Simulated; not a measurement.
# ZrSnSe: what a guessed cell relaxes into, part 2 of 3

Where does this trial cell of ZrSnSe go when cell and atoms are let free?

DFT PBE, scalar-relativistic, plane waves, PAW. Earlier steps stand in the parts before.

## Step 3: A loose first relaxation

input.yaml

```yaml
crystal:
  lattice:
    - [3.46608276, 0.0, 0.0]
    - [0.0, 3.46608276, 0.0]
    - [0.0, 0.0, 18.0]
  atoms:
    - { symbol: Zr, position: [0.0, 0.0, 0.49366667] }
    - { symbol: Sn, position: [0.5, 0.5, 0.59566461] }
    - { symbol: Se, position: [0.5, 0.5, 0.40433539] }
  periodic: [true, true, false]
basis:
  ecutwfc: 420
kpoints:
  mp_grid: { grid: [6, 6, 1] }
hamiltonian:
  xc: pbe
scf:
  occupations: { method: gaussian, width: 0.1 }
  lower_state_search: "off"
output:
  forces: true
  stress: true
  eigenvalues: true
relax:
  adjacent_minimum: "off"
  f_tol: 0.04
  max_steps: 70
  cell: { stress_2d_tol: 0.16 }
```

Launch:

```
$ dft run input.yaml --threads 1 --pin off --max-ram 2048MiB --backend cpu --events-out ev --progress --plain --runs-dir out
```

The program printed:

```text
Warning: crystal.periodic: the lattice vector that does not repeat stood 0.000° off the slab's normal, 18.000 Å along it as the deck builds it. The run solves the slab on a vector along the normal, 30.688 Å long, with every atom where it was (on the deck's vector they left 14.56 Å outside them, and the widest stretch free of ions among them is 1.84 Å). A fractional position that the run reports is one of the run's cell, which starts as this one, and not of the deck's: it goes into a deck with that cell's vectors. The slab on that cell runs as it stands in a deck that lists each atom with its symbol and moment, types crystal.periodic and leaves out crystal.checkpoint, crystal.saddle_side, crystal.structure_sha256, crystal.space_group, crystal.setting, crystal.reduce_to_primitive, crystal.supercell, crystal.defects and each atom's wyckoff. Where those keys changed the vectors of the plane, lay the indices of each lattice_plane and lattice_line anew on these rows. Along the normal they count this vector already. An outside_sphere can name other atoms there (type this run's as sites). In the order of the run's atom list the slab is: crystal.lattice: [[3.46608276, 0.0, 0.0], [0.0, 3.46608276, 0.0], [0.0, 0.0, 30.68785192]]; position: [0.0, 0.0, 0.28956083609777783]; position: [0.49999999999999994, 0.49999999999999994, 0.34938786227041985]; position: [0.49999999999999994, 0.49999999999999994, 0.23716345604681213];
Warning: RAYON_NUM_THREADS=1 ignored (pool sized by the plan → 1); use --threads N
crystal.periodic: the lattice vector that does not repeat stood 0.000° off the slab's normal, 18.000 Å along it as the deck builds it. The run solves the slab on a vector along the normal, 30.688 Å long, with every atom where it was (on the deck's vector they left 14.56 Å outside them, and the widest stretch free of ions among them is 1.84 Å). A fractional position that the run reports is one of the run's cell, which starts as this one, and not of the deck's: it goes into a deck with that cell's vectors. The slab on that cell runs as it stands in a deck that lists each atom with its symbol and moment, types crystal.periodic and leaves out crystal.checkpoint, crystal.saddle_side, crystal.structure_sha256, crystal.space_group, crystal.setting, crystal.reduce_to_primitive, crystal.supercell, crystal.defects and each atom's wyckoff. Where those keys changed the vectors of the plane, lay the indices of each lattice_plane and lattice_line anew on these rows. Along the normal they count this vector already. An outside_sphere can name other atoms there (type this run's as sites). In the order of the run's atom list the slab is: crystal.lattice: [[3.46608276, 0.0, 0.0], [0.0, 3.46608276, 0.0], [0.0, 0.0, 30.68785192]]; position: [0.0, 0.0, 0.28956083609777783]; position: [0.49999999999999994, 0.49999999999999994, 0.34938786227041985]; position: [0.49999999999999994, 0.49999999999999994, 0.23716345604681213];
Engine: dft, aarch64-unknown-linux-gnu
Pseudopotentials: kind: paw
Pseudopotential: Zr, paw, valence charge 12, recommended cutoff 420 eV (normal), Zr.paw
Pseudopotential: Sn, paw, valence charge 14, recommended cutoff 420 eV (normal), Sn.paw
Pseudopotential: Se, paw, valence charge 16, recommended cutoff 420 eV (normal), Se.paw
Functional definition: PBE
  parameter kappa = 0.804
  parameter beta = 0.06672455060314922
  exchange = pbe_x(kappa = kappa, mu = beta*pi^2/3)
  correlation = pbe_c(beta = beta)
Crystal: 3 atoms, lattice volume = 368.676 Å³
Basis set: ecut = 420 eV, 7155 PW (Γ), exchange–correlation on 48×48×432 points (8 copies of the dense FFT grid, shifted against one another)
Bands: 26, of which v1, the nominal top of the filled ones, is band 21 counted from 1 (20 counted from 0)
Symmetry: 8 space group operations
Space group: P4mm (ITA 99), of the structure as read, at distance tolerance 7.2e-5 Å
k-points: 10 of 36
Non-local potential: Zr, projectors of the file, l = 0: 3, l = 1: 2, l = 2: 2, l = 3: 2
Non-local potential: Sn, projectors of the file, l = 0: 2, l = 1: 2, l = 2: 2, l = 3: 2
Non-local potential: Se, projectors of the file, l = 0: 2, l = 1: 2, l = 2: 3, l = 3: 1
PAW form: soft (Blöchl's): semilocal exchange-correlation on the pseudo side does not see the compensation charge
PAW one-centre angular grid: Zr, 590 points (default); XC on 64 Gauss nodes
PAW one-centre angular grid: Sn, 590 points (default); XC on 64 Gauss nodes
PAW one-centre angular grid: Se, 590 points (default); XC on 64 Gauss nodes
Initial density: superposition of atomic densities (neutral atoms: chi_scale 0, normalization atom), corrected by the library's trained network
Initial wavefunctions: pseudopotential atomic-orbital guess
Functional: x = pbe(κ = 0.804, μ = 0.2195149727645171), c = pbe(β = 0.06672455060314922)
SCF iter   1: F=—  HF=-15678.515432 eV  |F-HF|=—  |Δ(HF+E_count)|=         —  Δρ=2.14e-3  dr2=3.49e-2  ethr=1.77e-3  ⟨swp⟩=10.5  Hψ=1605  notcnv=0
preconditioner: auto → LDOS  [insulator: Δε(μ)=0.291 eV  Ē_g=6.544 eV  σ=0.100 eV  W_gap=0.64  n_scr=38 (ndim 8)  ℏωp=7.2 eV  f_vac=0.755  D(μ)=1.88/eV (n_scr^D=8)  ε∞_Penn≈2.2  β→1.0]
SCF iter   2: F=—  HF=-15678.523432 eV  |F-HF|=—  |Δ(HF+E_count)|=   8.00e-3  Δρ=1.51e-3  dr2=4.75e-2  ethr=8.31e-5  ⟨swp⟩=3.3  Hψ=673  notcnv=0  defer=3
SCF iter   3: F=—  HF=-15678.520078 eV  |F-HF|=—  |Δ(HF+E_count)|=   3.35e-3  Δρ=7.05e-4  dr2=1.03e-2  ethr=8.31e-5  ⟨swp⟩=2.8  Hψ=415  notcnv=0  defer=3
SCF iter   4: F=—  HF=-15678.519170 eV  |F-HF|=—  |Δ(HF+E_count)|=   9.07e-4  Δρ=1.80e-4  dr2=1.97e-4  ethr=2.44e-5  ⟨swp⟩=2.4  Hψ=332  notcnv=0  defer=3
SCF iter   5: F=—  HF=-15678.519137 eV  |F-HF|=—  |Δ(HF+E_count)|=   3.28e-5  Δρ=5.10e-5  dr2=7.86e-6  ethr=4.70e-7  ⟨swp⟩=3.7  Hψ=568  notcnv=0  defer=3
SCF iter   6: F=—  HF=-15678.519189 eV  |F-HF|=—  |Δ(HF+E_count)|=   5.14e-5  Δρ=1.72e-5  dr2=1.06e-6  ethr=1.87e-8  ⟨swp⟩=2.9  Hψ=525  notcnv=0  defer=2
SCF iter   7: F=—  HF=-15678.519190 eV  |F-HF|=—  |Δ(HF+E_count)|=   1.14e-6  Δρ=5.83e-6  dr2=2.41e-7  ethr=2.54e-9  ⟨swp⟩=3.2  Hψ=503  notcnv=0  defer=2
SCF iter   8: F=-15678.519190 eV  HF=-15678.519190 eV  |F-HF|=6.22e-8  |Δ(HF+E_count)|=   1.22e-7  Δρ=1.84e-6  dr2=9.38e-9  ethr=2.38e-10  ⟨swp⟩=13.2  Hψ=1431  notcnv=0
SCF 1 converged in 8 iterations: F = -15678.519190 eV  dr2 = 9.38e-9
relax step   1: F+E_penalty+E_count = -15678.51919005 eV  Δ(F+E_penalty+E_count) = +0.000e0 eV  max|allowed force component| = 1.923e0 eV/Å  Δτ_max = 0.0000 Å  P = -2.688 N/m  Ω = 368.676 Å³  fix = [c, alpha, beta]  reactions: c +0.000 N/m  (8 SCF iters, dr2 threshold 1.00e-7 eV, accepted)
Crystal: 3 atoms, lattice volume = 363.968 Å³
Basis set: ecut = 420 eV, 7083 PW (Γ), exchange–correlation on 48×48×432 points (8 copies of the dense FFT grid, shifted against one another)
Initial density: handed on by an earlier stage of this run
Initial wavefunctions: those handed on with the density
iter 1 solved again at ethr=2.09e-3 eV; its pass at ethr=3.10e-3 eV (dr2=8.77e-1 eV) is discarded
SCF iter   1: F=—  HF=-15678.964965 eV  |F-HF|=—  |Δ(HF+E_count)|=         —  Δρ=5.21e-3  dr2=8.83e-1  ethr=2.09e-3  ⟨swp⟩=1.8  Hψ=1772  notcnv=0
preconditioner: auto → LDOS  [insulator: Δε(μ)=0.149 eV  Ē_g=6.859 eV  σ=0.100 eV  W_gap=0.55  n_scr=38 (ndim 8)  ℏωp=7.3 eV  f_vac=0.755  D(μ)=2.18/eV (n_scr^D=10)  ε∞_Penn≈2.1  β→1.0]
SCF iter   2: F=—  HF=-15678.900272 eV  |F-HF|=—  |Δ(HF+E_count)|=   6.47e-2  Δρ=2.83e-3  dr2=7.58e-2  ethr=2.09e-3  ⟨swp⟩=3.1  Hψ=468  notcnv=0  defer=1
SCF iter   3: F=—  HF=-15678.893373 eV  |F-HF|=—  |Δ(HF+E_count)|=   6.90e-3  Δρ=1.76e-3  dr2=2.97e-2  ethr=1.81e-4  ⟨swp⟩=3.5  Hψ=614  notcnv=0  defer=4
SCF iter   4: F=—  HF=-15678.887296 eV  |F-HF|=—  |Δ(HF+E_count)|=   6.08e-3  Δρ=5.12e-4  dr2=2.80e-3  ethr=7.07e-5  ⟨swp⟩=2.8  Hψ=476  notcnv=0  defer=5
SCF iter   5: F=—  HF=-15678.887101 eV  |F-HF|=—  |Δ(HF+E_count)|=   1.95e-4  Δρ=2.21e-4  dr2=5.24e-4  ethr=6.66e-6  ⟨swp⟩=2.9  Hψ=468  notcnv=0  defer=5
SCF iter   6: F=—  HF=-15678.887039 eV  |F-HF|=—  |Δ(HF+E_count)|=   6.28e-5  Δρ=8.40e-5  dr2=5.22e-5  ethr=1.25e-6  ⟨swp⟩=2.8  Hψ=417  notcnv=0  defer=5
SCF iter   7: F=—  HF=-15678.887091 eV  |F-HF|=—  |Δ(HF+E_count)|=   5.19e-5  Δρ=2.47e-5  dr2=5.49e-6  ethr=1.24e-7  ⟨swp⟩=3.6  Hψ=523  notcnv=0  defer=5
SCF iter   8: F=—  HF=-15678.887094 eV  |F-HF|=—  |Δ(HF+E_count)|=   3.26e-6  Δρ=8.11e-6  dr2=6.37e-7  ethr=1.31e-8  ⟨swp⟩=3.6  Hψ=523  notcnv=0  defer=5
iter 9 did not close the SCF: its close was put off until two iterations running show no level that it waits for move by more than its bar (scf_convergence_deferred on its scf_iter line)
SCF iter   9: F=-15678.887095 eV  HF=-15678.887094 eV  |F-HF|=1.65e-7  |Δ(HF+E_count)|=   6.20e-7  Δρ=2.89e-6  dr2=6.84e-8  ethr=7.14e-10  ⟨swp⟩=14.3  Hψ=1499  notcnv=0
iter 10 did not close the SCF: its close was put off until two iterations running show no level that it waits for move by more than its bar (scf_convergence_deferred on its scf_iter line)
SCF iter  10: F=-15678.887095 eV  HF=-15678.887095 eV  |F-HF|=2.24e-8  |Δ(HF+E_count)|=   1.72e-7  Δρ=1.27e-6  dr2=2.02e-8  ethr=1.63e-10  ⟨swp⟩=3.1  Hψ=840  notcnv=0
SCF iter  11: F=-15678.887095 eV  HF=-15678.887095 eV  |F-HF|=3.41e-9  |Δ(HF+E_count)|=   3.26e-8  Δρ=3.44e-7  dr2=1.33e-9  ethr=4.81e-11  ⟨swp⟩=3.7  Hψ=817  notcnv=0
SCF 2 converged in 11 iterations: F = -15678.887095 eV  dr2 = 1.33e-9
relax step   2: F+E_penalty+E_count = -15678.88709462 eV  Δ(F+E_penalty+E_count) = -3.679e-1 eV  max|allowed force component| = 6.965e-1 eV/Å  Δτ_max = 0.1945 Å  P = -1.223 N/m  Ω = 363.968 Å³  energy of the carried Pulay correction = +1.211e-4 eV  fix = [c, alpha, beta]  reactions: c -0.000 N/m  (11 SCF iters, dr2 threshold 3.00e-7 eV, accepted)
Crystal: 3 atoms, lattice volume = 357.197 Å³
Basis set: ecut = 420 eV, 6971 PW (Γ), exchange–correlation on 48×48×432 points (8 copies of the dense FFT grid, shifted against one another)
iter 1 solved again at ethr=1.42e-4 eV; its pass at ethr=3.10e-3 eV (dr2=5.98e-2 eV) is discarded
SCF iter   1: F=—  HF=-15678.975507 eV  |F-HF|=—  |Δ(HF+E_count)|=         —  Δρ=3.54e-3  dr2=6.15e-2  ethr=1.42e-4  ⟨swp⟩=2.2  Hψ=2027  notcnv=0
preconditioner: auto → LDOS  [metal: Δε(μ)=0.068 eV  Ē_g=7.028 eV  σ=0.100 eV  W_gap=0.36  n_scr=38 (ndim 8)  ℏωp=7.4 eV  f_vac=0.745  D(μ)=3.24/eV (n_scr^D=12)  β→1.0]
SCF iter   2: F=—  HF=-15678.970190 eV  |F-HF|=—  |Δ(HF+E_count)|=   5.32e-3  Δρ=1.77e-3  dr2=2.50e-2  ethr=1.42e-4  ⟨swp⟩=3.3  Hψ=548  notcnv=0
SCF iter   3: F=—  HF=-15678.966526 eV  |F-HF|=—  |Δ(HF+E_count)|=   3.66e-3  Δρ=5.36e-4  dr2=2.16e-3  ethr=5.96e-5  ⟨swp⟩=2.8  Hψ=557  notcnv=0  defer=2
SCF iter   4: F=—  HF=-15678.966329 eV  |F-HF|=—  |Δ(HF+E_count)|=   1.97e-4  Δρ=2.03e-4  dr2=2.19e-4  ethr=5.15e-6  ⟨swp⟩=2.7  Hψ=453  notcnv=0  defer=2
SCF iter   5: F=—  HF=-15678.966408 eV  |F-HF|=—  |Δ(HF+E_count)|=   7.89e-5  Δρ=7.96e-5  dr2=4.23e-5  ethr=5.21e-7  ⟨swp⟩=3.6  Hψ=524  notcnv=0  defer=2
SCF iter   6: F=—  HF=-15678.966409 eV  |F-HF|=—  |Δ(HF+E_count)|=   1.36e-6  Δρ=2.31e-5  dr2=2.91e-6  ethr=1.01e-7  ⟨swp⟩=3.5  Hψ=501  notcnv=0  defer=2
SCF iter   7: F=-15678.966413 eV  HF=-15678.966412 eV  |F-HF|=2.71e-7  |Δ(HF+E_count)|=   3.20e-6  Δρ=6.13e-6  dr2=2.07e-7  ethr=7.14e-10  ⟨swp⟩=12.8  Hψ=1741  notcnv=0
SCF 3 converged in 7 iterations: F = -15678.966413 eV  dr2 = 2.07e-7
relax step   3: F+E_penalty+E_count = -15678.96641264 eV  Δ(F+E_penalty+E_count) = -7.932e-2 eV  max|allowed force component| = 5.146e-1 eV/Å  Δτ_max = 0.1951 Å  P = -0.360 N/m  Ω = 357.197 Å³  energy of the carried Pulay correction = +2.981e-4 eV  fix = [c, alpha, beta]  reactions: c -0.000 N/m  (7 SCF iters, dr2 threshold 3.00e-7 eV, accepted)
[... 13 lines left out ...]
relax step   4: F+E_penalty+E_count = -15678.98934980 eV  Δ(F+E_penalty+E_count) = -2.294e-2 eV  max|allowed force component| = 2.417e-2 eV/Å  Δτ_max = 0.0569 Å  P = -0.396 N/m  Ω = 353.713 Å³  energy of the carried Pulay correction = +3.904e-4 eV  fix = [c, alpha, beta]  reactions: c -0.000 N/m  (7 SCF iters, dr2 threshold 3.00e-7 eV, accepted)
[... 11 lines left out ...]
relax step   5: F+E_penalty+E_count = -15678.99119171 eV  Δ(F+E_penalty+E_count) = -1.842e-3 eV  max|allowed force component| = 3.839e-2 eV/Å  Δτ_max = 0.0080 Å  P = -0.112 N/m  Ω = 350.929 Å³  energy of the carried Pulay correction = +4.648e-4 eV  fix = [c, alpha, beta]  reactions: c -0.000 N/m  (6 SCF iters, dr2 threshold 2.16e-7 eV, accepted)
Initial wavefunctions: pseudopotential atomic-orbital guess (no wavefunctions were taken with the density)
iter 1 solved again at ethr=2.32e-7 eV; its pass at ethr=3.10e-3 eV (dr2=9.75e-5 eV) is discarded
SCF iter   1: F=—  HF=-15678.990682 eV  |F-HF|=—  |Δ(HF+E_count)|=         —  Δρ=2.16e-5  dr2=2.81e-7  ethr=2.32e-7  ⟨swp⟩=5.6  Hψ=2732  notcnv=0
preconditioner: auto → LDOS  [metal: Δε(μ)=0.067 eV  Ē_g=6.988 eV  σ=0.100 eV  W_gap=0.36  n_scr=38 (ndim 8)  ℏωp=7.4 eV  f_vac=0.748  D(μ)=3.57/eV (n_scr^D=12)  β→1.0]
SCF iter   2: F=—  HF=-15678.990747 eV  |F-HF|=—  |Δ(HF+E_count)|=   6.55e-5  Δρ=6.36e-6  dr2=1.61e-7  ethr=6.70e-10  ⟨swp⟩=3.9  Hψ=671  notcnv=0
SCF iter   3: F=—  HF=-15678.990747 eV  |F-HF|=—  |Δ(HF+E_count)|=   6.38e-8  Δρ=2.00e-6  dr2=1.66e-8  ethr=3.84e-10  ⟨swp⟩=2.7  Hψ=498  notcnv=0
SCF iter   4: F=—  HF=-15678.990747 eV  |F-HF|=—  |Δ(HF+E_count)|=   3.18e-9  Δρ=5.66e-7  dr2=2.60e-9  ethr=3.95e-11  ⟨swp⟩=3.3  Hψ=581  notcnv=0
SCF iter   5: F=—  HF=-15678.990747 eV  |F-HF|=—  |Δ(HF+E_count)|=   5.23e-9  Δρ=2.32e-7  dr2=8.57e-10  ethr=6.19e-12  ⟨swp⟩=2.9  Hψ=438  notcnv=0
SCF iter   6: F=-15678.990747 eV  HF=-15678.990747 eV  |F-HF|=6.38e-10  |Δ(HF+E_count)|=   2.44e-9  Δρ=7.97e-8  dr2=1.72e-11  ethr=1.00e-12  ⟨swp⟩=8.7  Hψ=1542  notcnv=0
SCF 6 converged in 6 iterations: F = -15678.990747 eV  dr2 = 1.72e-11
relax step   6: F+E_penalty+E_count = -15678.99074710 eV  Δ(F+E_penalty+E_count) = +4.446e-4 eV  max|allowed force component| = 3.853e-2 eV/Å  Δτ_max = 0.0000 Å  P = -0.113 N/m  Ω = 350.929 Å³  fix = [c, alpha, beta]  reactions: c -0.000 N/m  stress off target by 1.13e-1 N/m on what of the cell is left free  SCF on the basis re-selected at this cell (its energy is not comparable with the rows above)  (6 SCF iters)
basis re-selected at this cell: Δ(F+E_penalty+E_count) = +4.446e-4 eV, ΔP = -0.001 N/m vs the last step (what re-selecting the basis moved, of the pressure what is left beyond the Pulay correction that the steps carried, after the strain that the cell walked since its last selection, with what the two solves' SCF thresholds leave and, on support functions, any second-order correction that the steps lacked; it is no measure of the basis error at this ecutwfc). This SCF's stress stands 1.13e-1 N/m from its target on what of the cell is left free (relax.cell.stress_2d_tol is 1.60e-1 N/m) and its largest allowed force component is 3.85e-2 eV/Å (relax.f_tol is 4.00e-2 eV/Å): within both
SCF converged after 6 iterations
Free energy (F): -15678.990747 eV
Harris-Foulkes:  -15678.990747 eV  (|F-HF|=6.38e-10)
Internal energy: -15678.972882 eV  (E = F + TS)
E sigma→0 (E₀):  -15678.981815 eV
Entropy (-TS):   -0.017865 eV (-5.955 meV/atom)
Fermi energy:    -4.843312 eV
--- Per-component energies (eV) ---
  E_band       = -1216.462989
  E_kinetic    = 638.098487
  E_local      = -85228.057390  (includes V_loc(G=0)·N_el)
  E_nonlocal   = -549.086632
  E_hartree    = 42260.987140
  E_xc         = -648.859589
  E_vxc        = -385.528407  (∫ρ·V_xc dr)
  E_paw        = -8999.932865  (= ΣΔE_a)
  E_vpaw       = -213.862689  (= ΣTr[D̂ρ^β])
  E_aug_tail   = -0.000569  (compensation charges beyond the density's cutoff)
  E_ewald      = 36847.878536
  E_smearing   = -0.017865  (= −TS)
  E_closure    = -0.000000  (closes the sum)
  Σ components = -15678.990747   (vs F -15678.990747, Δ=0.00e0)
--- Forces (eV/Å), atoms counted from 1 ---
  atom   1  Zr     0.00000000    -0.00000000    -0.01058609
  atom   2  Sn    -0.00000000     0.00000000     0.03852877
  atom   3  Se     0.00000000    -0.00000000    -0.02794310
  max |Σ_I F_I| component: 4.24e-7 eV/Å
--- 2D stress c σ (N/m, compression-positive) ---
       -0.112597      -0.000000      -0.000000
       -0.000000      -0.112597      -0.000000
       -0.000000      -0.000000      -0.000000
  P = ½ c Tr σ = -0.1126 N/m
--- Band table (eV; the first three rows and the last of 10) ---
  k-point 0: bands = ["-54.1624", "-52.6335", "-52.6333", "-52.6333", "-52.6328", "-52.6273", "-32.3162", "-32.0194", "-32.0194", "-25.7101", "-25.5840", "-25.5649", "-25.5369", "-25.5369", "-18.8187", "-13.0736", "-9.4840", "-6.6277", "-6.6277", "-6.4255", "-5.7994", "-2.9622", "-2.3287", "-2.1414", "-2.1414", "-1.0145"]
  k-point 1: bands = ["-54.1563", "-52.6338", "-52.6333", "-52.6331", "-52.6325", "-52.6267", "-32.3044", "-32.1128", "-32.0101", "-25.6866", "-25.5750", "-25.5714", "-25.5486", "-25.5360", "-18.6148", "-12.7679", "-9.1481", "-8.0558", "-6.6990", "-5.8338", "-5.2211", "-3.9277", "-3.2054", "-2.4655", "-1.1207", "-1.0456"]
  k-point 2: bands = ["-54.1440", "-52.6342", "-52.6332", "-52.6327", "-52.6321", "-52.6253", "-32.3046", "-32.2704", "-31.9914", "-25.6531", "-25.5951", "-25.5719", "-25.5343", "-25.5326", "-18.1706", "-11.9224", "-9.7411", "-8.1781", "-6.9506", "-6.4387", "-5.1957", "-4.7025", "-3.3347", "-2.4679", "-1.8174", "-0.7375"]
  k-point 9: bands = ["-54.1143", "-52.6341", "-52.6341", "-52.6315", "-52.6313", "-52.6225", "-32.3104", "-32.3104", "-32.2221", "-25.6559", "-25.5786", "-25.5786", "-25.5059", "-25.4975", "-17.6178", "-9.7298", "-9.7298", "-9.3253", "-7.4524", "-6.3139", "-6.3139", "-4.0874", "-2.3106", "-1.8990", "-1.8990", "-0.6530"]
--- Relaxed structure (5 steps of the walk, 5 accepted, 1 SCFs on fresh bases) ---
  F+E_penalty+E_count = -15678.99074710 eV   max|allowed force component| = 3.853e-2 eV/Å   (the final SCF, on the basis selected at the relaxed cell)
  cell:  # Å, volume = 350.9289 Å³
    - [3.3816316496519803, 2.7928817819740264e-34, -9.81960053564916e-129]
    - [2.7928817819740264e-34, 3.3816316496519803, 0.0]
    - [-8.69403496734608e-128, 0.0, 30.68785192]
  atoms:
    - { symbol: Zr, position: [-1.3567128291955442e-33, 1.6472184286297693e-83, 0.28013819831771075] }
    - { symbol: Sn, position: [0.49999999999999994, 0.49999999999999994, 0.35706427972638766] }
    - { symbol: Se, position: [0.49999999999999994, 0.49999999999999994, 0.23890967637091148] }
```

Wall time 73 s (1 thread of Arm Neoverse V1, shared host); peak memory 0.52 GiB.

The steps of the relaxation:

| step | energy from step 1 (eV/cell) | largest force component (eV/Å) | area (Å²) |
| --- | --- | --- | --- |
| 1 | 0.0000 | 1.9234 | 12.014 |
| 2 | -0.3679 | 0.6965 | 11.860 |
| 3 | -0.4472 | 0.5146 | 11.640 |
| 4 | -0.4702 | 0.0242 | 11.526 |
| 5 | -0.4720 | 0.0384 | 11.435 |
| 6 | -0.4716 | 0.0385 | 11.435 |

Step 1 is the start. The plane-wave basis is chosen anew at step 6, where the geometry repeats and the energy can jump. The program itself set the box along c to 30.7 Å, to cut off the images.

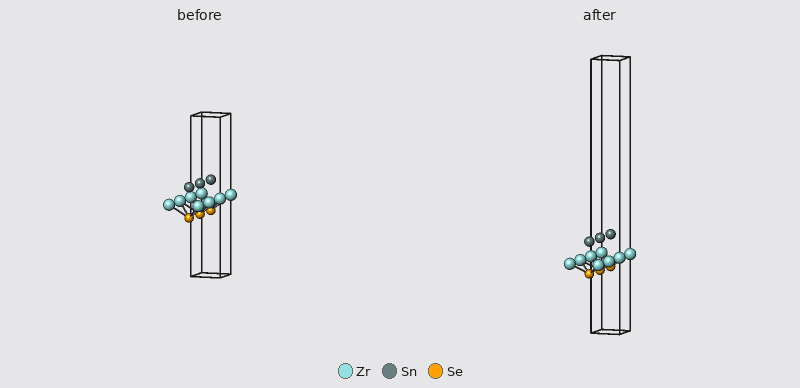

The sheet before (left) and after (right) the relaxation, at one scale.

|  | before | after |
| --- | --- | --- |
| a (Å) | 3.466 | 3.382 |
| b (Å) | 3.466 | 3.382 |
| γ (°) | 90.0 | 90.0 |
| area (Å²/atom) | 4.00 | 3.81 |
| thickness between outermost nuclei (Å) | 3.44 | 3.63 |
| shortest distance (Å) | 2.931 | 2.705 |
| layer group | p4mm (No. 55) | p4mm (No. 55) |

(Continued in part 3 of 3.)
